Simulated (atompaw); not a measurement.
# Ga: generating and testing a PAW (atompaw) potential

Do these settings give a usable potential? It is generated, then checked for scattering, ghosts and hardness.

The numbers are computed with atompaw 4.2.0.5 (PBE, scalar-relativistic, spin-unpolarised reference atom).

### Step 1. The design

Typed settings, in words:

```json
{
  "element": "gallium (Ga, Z = 31)",
  "type": "PAW",
  "frozen core": "[Ar]",
  "valence charge": "13",
  "reference configuration": "3d10 4s2 4p1",
  "partial waves": "4s (bound): rc 2.90 bohr; 4s channel at 1.15 Ry: rc 2.15 bohr; 4p (bound): rc 2.90 bohr; 4p channel at 1.5 Ry: rc 2.90 bohr; 3d (bound): rc 0.80 bohr; 3d channel at 1.05 Ry: rc 0.80 bohr",
  "local potential": "ultrasoft scheme with l = 3 at 0 Ry, radius 2.80 bohr",
  "core correction": "smooth core density matched at 2.30 bohr",
  "augmentation charge": "besselshape compensation charge, radius 2.55 bohr; PAW radius 2.90 bohr; waves and projectors: custom rrkj vanderbiltortho"
}
```

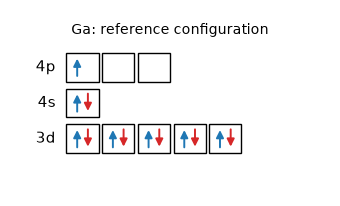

The outer shells as boxes. The arrows follow Hund's rule for the drawing; the calculation itself is spin-unpolarised.

An earlier all-electron run gives the scale for the radii.

All-electron outer shells of the reference configuration (PBE, scalar-relativistic, ld1.x):

| shell | level (eV) | outermost node (bohr) | outermost maximum (bohr) |
| --- | --- | --- | --- |
| 3s | -148.13 | 0.27 | 0.56 |
| 3p | -98.86 | 0.24 | 0.56 |
| 3d | -19.15 | – | 0.53 |
| 4s | -8.95 | 0.81 | 1.90 |
| 4p | -2.58 | 0.87 | 2.53 |

### Step 2. The generation run

File Ga.input:

```
Ga 31
GGA-PBE scalarrelativistic loggrid 1500 logderivrange -3 5 201
4 4 3 0 0 0
4 1 1
0 0 0
c
c
c
v
c
c
v
v
2
2.90 2.55 2.80 2.30
y
1.15
n
y
1.5
n
y
1.05
n
custom rrkj vanderbiltortho besselshape
3 0 ultrasoft
2.90
2.15
2.90
2.90
0.80
0.80
PWSCFOUT
UPFDX 0.0125d0 UPFXMIN -7.d0 UPFZMESH 31.d0
END
```

On the command line:

```
$ atompaw < Ga.input > Ga.log
```

What the program wrote to the file Ga (summary file):

```text
 Completed calculations for Ga (AE)

 Exchange-correlation type: GGA, Perdew-Burke-Ernzerhof

 Radial integration grid is logarithmic 
 r0 =   2.7104631E-04 h =   8.4024356E-03   n =      1500 rmax =   8.0000000E+01

 Scalar relativistic calculation

 AEatom converged in  44 iterations
   nz     =  31.00
   delta  =       1.467274956419E-15

 All Electron Orbital energies:         
  n  l      occupancy      energy
  1  0      2.0000000E+00 -7.5188853E+02
  2  0      2.0000000E+00 -9.2779179E+01
  3  0      2.0000000E+00 -1.0887057E+01
  4  0      2.0000000E+00 -6.5771896E-01
  2  1      6.0000000E+00 -8.0762989E+01
  3  1      6.0000000E+00 -7.2660233E+00
  4  1      1.0000000E+00 -1.8956760E-01
  3  2      1.0000000E+01 -1.4078300E+00

 Total energy
   Total                    :    -3887.87566036111320

 ---
 Completed calculations for Ga (SC)

 Exchange-correlation type: GGA, Perdew-Burke-Ernzerhof

 Radial integration grid is logarithmic 
 r0 =   2.7104631E-04 h =   8.4024356E-03   n =      1500 rmax =   8.0000000E+01

 Scalar relativistic calculation

 SCatom converged in   4 iterations
   nz     =  31.00
   delta  =       4.700205833624E-17

 Valence Electron Orbital energies:         
  n  l      occupancy      energy
   4  0      2.0000000E+00 -6.5771896E-01
   4  1      1.0000000E+00 -1.8956760E-01
   3  2      1.0000000E+01 -1.4078300E+00

 Total energy
   Total                    :    -3887.87566035395230
   Valence                  :     -277.71058391715701

 PAW parameters: 
       lmax =            2
         rc =    2.9193984230886789     
        irc =         1106
   rc_shape =    2.5521221964377303     
    rc_vloc =    2.8228998152168172     
    rc_core =    2.3073155593767201     
   Vloc: Non norm-conserving form with l= 3;e=   0.0000E+00
   Projector type: RRKJ pseudization + Vanderbilt ortho.
   Bessel compensation charge shape zeroed at   2.5521E+00

 Number of basis functions     6
 No.   n  nodes  l      Energy         Cp coeff         Occ
  1    4    3    0   -0.6577190E+00  0.9862357E+01  0.2000000E+01
  2  999    4    0    0.1150000E+01  0.2190611E+01  0.0000000E+00
  3    4    2    1   -0.1895676E+00  0.1165381E+03  0.1000000E+01
  4  999    3    1    0.1500000E+01  0.2603176E+01  0.0000000E+00
  5    3    0    2   -0.1407830E+01 -0.1065537E+01  0.1000000E+02
  6  999    1    2    0.1050000E+01 -0.5842557E+01  0.0000000E+00

 Eigenvalues of overlap operator (in the basis of projectors):
    1        9.77797231E-02
    2        2.35047253E-01
    3        1.39824142E+00
    4        7.82164073E+00
    5        1.27832212E+01
    6        6.72112903E+01

 Orbital leakage outside PAW augmentation regions
   orb  is_core?  %out_of_sphere
   1 0    T          -0.00
   2 0    T           0.00
   3 0    T           0.00
   4 0    F          22.98
   2 1    T           0.00
   3 1    T           0.00
   4 1    F          56.06
   3 2    F           0.25

 Summary of PAW energies
   Total valence energy     :   -277.71058547469090
   Smooth energy            :    127.98491217479427
   One center               :   -405.69549764948516
   Smooth kinetic           :    151.93721014158425
   Vloc energy              :    -10.63494720720464
   Smooth exch-corr         :    -17.04632557606613
   One-center xc            :   -133.88931591183302
```

It took 16 s on 1 thread of Intel Xeon Platinum 8259CL at 2.50GHz, shared host.

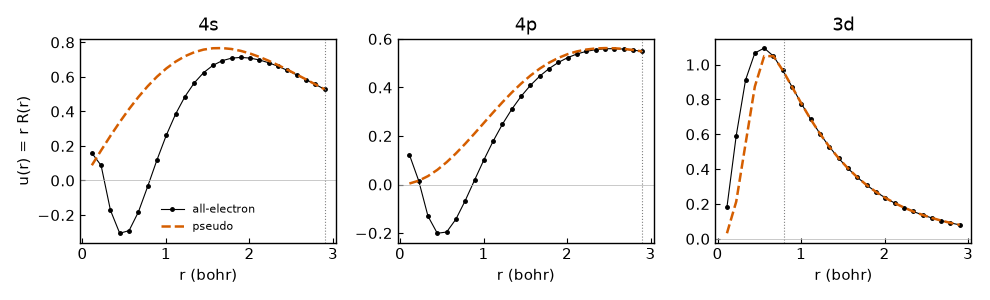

Bound waves of the atom and their pseudo partners (4s, 4p, 3d), with the matching radii dotted. The curves join 26 sampled radii, too few to resolve the innermost nodes.

### Step 3. Does it scatter like the atom?

Taken from the files of the generation run. The phase is arctan(r·u′/u) with u = r·R, unwrapped, with energies in Ry. A pole is an energy at which the radial function vanishes at the test radius. The pseudo phase is shifted by a multiple of π to meet the all-electron one at the reference energy. Levels narrower than the energy grid can be missing from the poles. The last column is the largest difference on the grid between −1 and +1 Ry.

| channel | radius (bohr) | reference (Ry) | poles AE | poles PS | window around the reference with phases within 0.05 rad (Ry) | largest difference near zero (rad) |
| --- | --- | --- | --- | --- | --- | --- |
| s | 2.92 | -0.66 | -0.01 | -0.01, 4.73 | below 2.3 | 0.000 |
| p | 2.92 | -0.19 | 0.94 | 0.93 | below 2.6 | 0.003 |
| d | 2.92 | -1.41 | -1.39, 2.62 | -1.39, 2.60 | below 4.2 | 0.001 |

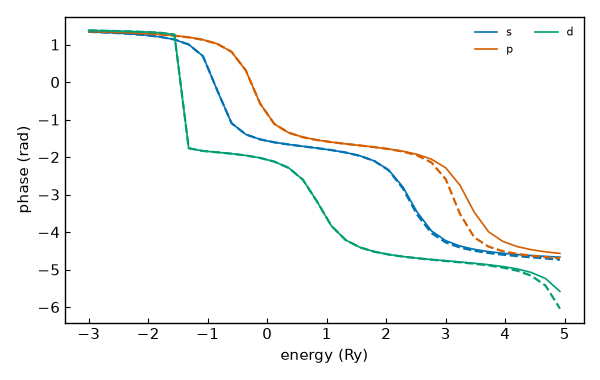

Phases by channel: all-electron solid, pseudo dashed.

### Step 4. Cutoff and ghost test in a Bessel basis

A separate test, outside the generator: the pseudo-atom's Hamiltonian at the reference potential is diagonalised in spherical Bessel functions j_l(qr) that vanish at 20 bohr, with q² up to the cutoff.

All-electron valence levels (Ry): 4s -0.6577, 4p -0.1896, 3d -1.4078. The lowest levels of each channel (Ry) by cutoff; the last column sums, over occupied levels, occupation times the distance from the level at 400 Ry. A positive value at high cutoff is not a bound level.

```tsv
cutoff (Ry)	s #1	p #1	d #1	f #1	Σ f·Δε (mRy)
8	-0.6577	-0.1894	0.0466	0.1018	14545.1
15	-0.6577	-0.1896	0.0461	0.1018	14540.1
25	-0.6577	-0.1896	0.0454	0.1018	14532.4
40	-0.6577	-0.1896	0.0421	0.1018	14499.5
55	-0.6577	-0.1896	-0.0751	0.1018	13327.5
90	-0.6577	-0.1896	-1.0220	0.1018	3858.9
120	-0.6577	-0.1896	-1.3358	0.1018	720.5
180	-0.6577	-0.1896	-1.4059	0.1018	19.9
260	-0.6577	-0.1896	-1.4074	0.1018	4.4
400	-0.6577	-0.1896	-1.4079	0.1018	0.0
```

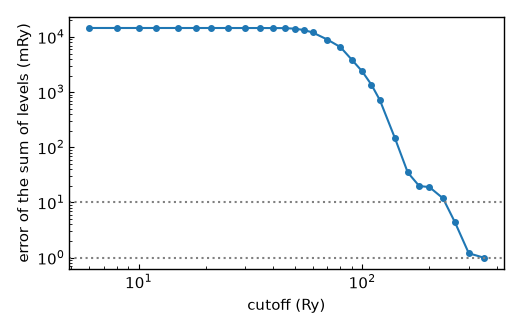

Occupation-weighted error of the valence levels against the cutoff; the dotted lines mark 10 and 1 mRy.

The sum stays within 10 mRy from 260 Ry and within 1 mRy only somewhere over 300 Ry. The sum leaves out empty levels, which can need more. Ghost test: no level below the all-electron spectrum of its channel (s, p, d, f tested).

### Step 5. Results

| quantity | value |
| --- | --- |
| cutoffs for 10 and 1 mRy, occupied levels | 260 Ry and over 300 Ry |
| bound ghosts | none found |
| largest phase difference near zero energy, channels read | 0.003 rad |
| lowest eigenvalue of the overlap (Bessel basis) | 0.557 (s) |
| share of valence orbitals outside the PAW sphere | 4s 23 %, 4p 56 %, 3d 0 % |
| UPF file | written |

In words: The potential is very hard: the looser tolerance needs 260 Ry. The tighter tolerance needs over 300 Ry, and converged work needs a cutoff nearer that. The slowest occupied level is 3d: taken alone it needs 260 Ry to come within 1 mRy, against 8 Ry for 4p. It is free of bound ghosts as far as tested. Near zero energy the phases of the channels with partial waves agree within 0.003 rad.
